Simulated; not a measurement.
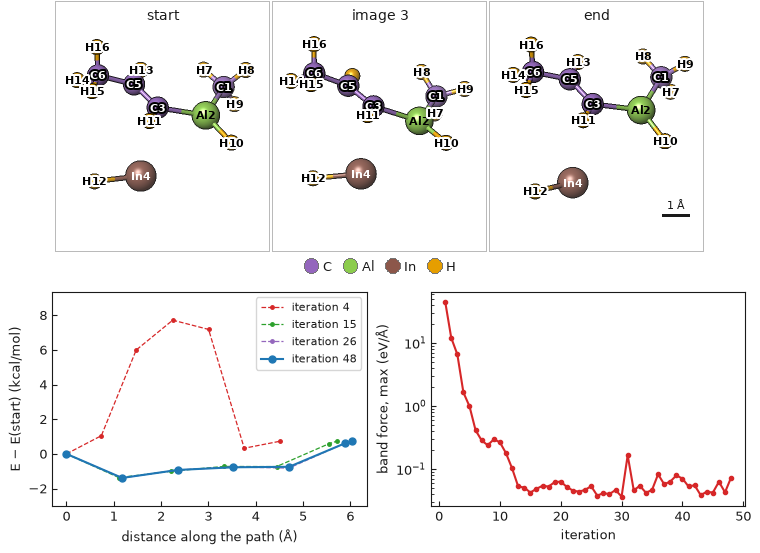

A search for the minimum-energy path of C4H10AlIn, made up of C₄H₉Al and InH by the nudged elastic band. Images are numbered from 0 (start) to 6 (end). The plot follows the band through its iterations. The picture is a ball-and-stick view, seen at a tilt.

Theory: RHF/def2-SVP.

Input file:
```yaml
crystal:
  periodic: [false, false, false]
  atoms:
    - { symbol: C, position_ang: [1.89688, 0.912378, 1.975359] }
    - { symbol: Al, position_ang: [1.512599, -0.679627, 0.874735] }
    - { symbol: C, position_ang: [-0.190393, -0.871958, -0.097904] }
    - { symbol: In, position_ang: [1.598167, 0.025919, -2.517187] }
    - { symbol: C, position_ang: [-1.146723, 0.068056, -0.12193] }
    - { symbol: C, position_ang: [-2.499276, -0.04418, -0.763619] }
    - { symbol: H, position_ang: [1.14782, 1.705714, 1.889002] }
    - { symbol: H, position_ang: [1.947794, 0.623015, 3.032147] }
    - { symbol: H, position_ang: [2.86945, 1.346788, 1.72531] }
    - { symbol: H, position_ang: [2.519682, -1.916581, 0.860221] }
    - { symbol: H, position_ang: [-0.443414, -1.808889, -0.600651] }
    - { symbol: H, position_ang: [0.288202, -0.223402, -3.8092] }
    - { symbol: H, position_ang: [-0.963154, 1.023031, 0.372217] }
    - { symbol: H, position_ang: [-2.649091, 0.757739, -1.491844] }
    - { symbol: H, position_ang: [-2.626472, -1.000531, -1.271487] }
    - { symbol: H, position_ang: [-3.284971, 0.060128, -0.010771] }
basis:
  gaussian: { orbitals: def2-SVP }
hamiltonian:
  xc: hf
neb:
  order_check: false
  images: 5
  f_tol: 0.03
  max_iterations: 48
  initial_path: linear
  final_atoms:
    - { symbol: C, position_ang: [1.86826102, 0.89675511, 2.08045891] }
    - { symbol: Al, position_ang: [1.56012193, -0.56025388, 0.79026925] }
    - { symbol: C, position_ang: [-0.15761433, -0.79031341, -0.12968792] }
    - { symbol: In, position_ang: [1.60627993, 0.1797196, -3.02823376] }
    - { symbol: C, position_ang: [-1.17637409, 0.07147507, -0.01766773] }
    - { symbol: C, position_ang: [-2.53563877, -0.05952394, -0.6409989] }
    - { symbol: H, position_ang: [2.73922208, 1.49563352, 1.79686409] }
    - { symbol: H, position_ang: [1.02149991, 1.57840297, 2.19655709] }
    - { symbol: H, position_ang: [2.08976129, 0.47887492, 3.06882473] }
    - { symbol: H, position_ang: [2.68981911, -1.64610689, 0.53224152] }
    - { symbol: H, position_ang: [-0.35652757, -1.67380932, -0.73890958] }
    - { symbol: H, position_ang: [0.35430962, -0.71767457, -4.06369679] }
    - { symbol: H, position_ang: [-1.04729044, 0.96812037, 0.58661504] }
    - { symbol: H, position_ang: [-2.75183916, 0.80109652, -1.27802605] }
    - { symbol: H, position_ang: [-2.61894215, -0.96379895, -1.24129011] }
    - { symbol: H, position_ang: [-3.30794837, -0.08099713, 0.1310782] }
```

Run as
```bash
dft run input.yaml --threads 2 --pin off --max-ram 3072MiB --backend cpu --events-out ev --progress --plain --runs-dir out
```

> How did the profile develop, and is the result final?

The result isn't final. The band hadn't converged when the run stopped after 48 iterations. The largest component of the band force went from 45 to 0.074 eV/Å. The largest force component is 0.26 eV/Å at the start and 0.08 eV/Å at the end; unless such forces sit on atoms held in place, that end is no minimum, and the barrier measured from it can be far off. The straight starting path can push atoms close together and costs iterations. The first iteration put the highest image at 404.44 kcal/mol. Relative to the start the highest point is image 6 at +0.73 kcal/mol and the end lies at +0.73 kcal/mol, but the profile dips to −1.39 kcal/mol at image 1 on the way, so there may be an intermediate minimum, or an end is no minimum.

Limits of the set-up: the start holds two separate molecules, 3.1 Å apart at their closest, whose relative position is a soft coordinate and is computed without a dispersion correction; Hartree-Fock leaves out electron correlation.

Timing: the run behind this (16 atoms in its input) lasted 13 min of wall time on 2 threads of Arm Neoverse V2, with a peak memory of 0.46 GiB. The host was shared with other jobs. The program was a development build.
